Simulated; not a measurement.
# 2H-ZrCl₂ 6 layers, 2H (AA'): how its atoms lie

2H-ZrCl₂ 6 layers, 2H (AA'); a = 3.374 Å in the plane. Cell and atoms were relaxed with PBE with D3(BJ) dispersion.

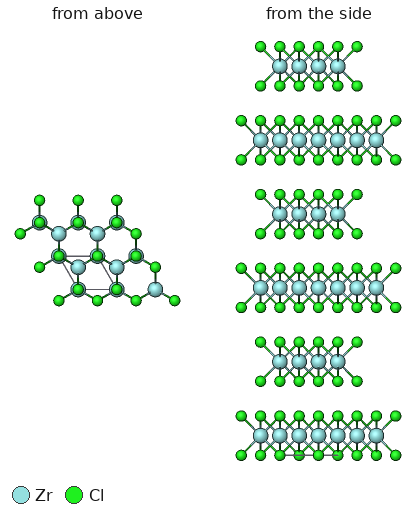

Six layers lie on one another. The gap between them, from the highest nuclei of one to the lowest of the next, measures 3.03 or 3.04 Å, and no bonds cross it. The closest atoms on its two sides are 3.61 Å apart. Around each Zr lie six Cl, at the corners of a trigonal prism, 2.59–2.60 Å away. Seen from above, the lower neighbours of Zr hide right under the upper ones, as in any trigonal prism that stands upright.

Run time: 15 min on 4 threads of Arm Neoverse N1, shared host (cell relaxation, PBE-D3(BJ), ZrCl2, 18 atoms, k-mesh 12×12×1, cutoff 420 eV).
